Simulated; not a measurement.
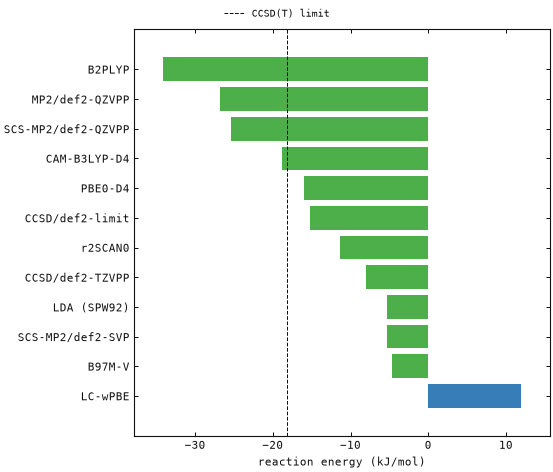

Electronic reaction energy of SnH₃SCl ([SH][SnH2][Cl]) → H₂ ([H][H]) + SnHSCl ([SH][Sn][Cl]) [singlet] (SMILES in brackets) at several levels (functionals in def2-TZVPP unless a basis is named), isolated molecules at PBE0-D4 triple-zeta geometries, minima by their frequencies, no zero-point or thermal terms. The line is frozen-core CCSD(T) at the basis limit (MP2 extrapolated from triple and quadruple zeta, plus CCSD(T) less MP2 in a smaller set). B2PLYP holds a correlation term that converges slowly with the basis, so part of the distance to the limit is basis error. No dispersion term is added to B2PLYP, r2SCAN0 and LC-wPBE. The distance of MP2/def2-QZVPP, SCS-MP2/def2-QZVPP, CCSD/def2-TZVPP and SCS-MP2/def2-SVP to the limit includes basis error. Core potentials past Kr. The limit lies 7.3 kJ/mol from CCSD(T)/def2-TZVPP, so the line itself is uncertain by a part of that.

Question: What do zero-point energy and temperature add?

Answer: Zero-point change −10.5 kJ/mol; at 298.15 K and 1 bar the CCSD(T) limit plus thermal terms gives an enthalpy of reaction of −22.6 and a free energy of −56.8 kJ/mol (harmonic PBE0-D4 modes, ideal gas).

Question: Give the values.

Answer:
| level | kJ/mol | less CCSD(T) limit |
| --- | --- | --- |
| B2PLYP | −34.2 | −16.0 |
| MP2/def2-QZVPP | −26.8 | −8.6 |
| SCS-MP2/def2-QZVPP | −25.3 | −7.1 |
| CAM-B3LYP-D4 | −18.8 | −0.7 |
| PBE0-D4 | −16.0 | 2.2 |
| CCSD/def2-limit | −15.3 | 2.9 |
| r2SCAN0 | −11.4 | 6.8 |
| CCSD/def2-TZVPP | −8.0 | 10.2 |
| LDA (SPW92) | −5.3 | 12.8 |
| SCS-MP2/def2-SVP | −5.3 | 12.9 |
| B97M-V | −4.6 | 13.6 |
| LC-wPBE | 11.9 | 30.1 |
| CCSD(T) limit | −18.2 | 0.0 |

Note: outer-core shells are correlated without core-valence functions, which makes the correlated values less sure; spin-orbit coupling is left out, and with Sn it can shift these values.
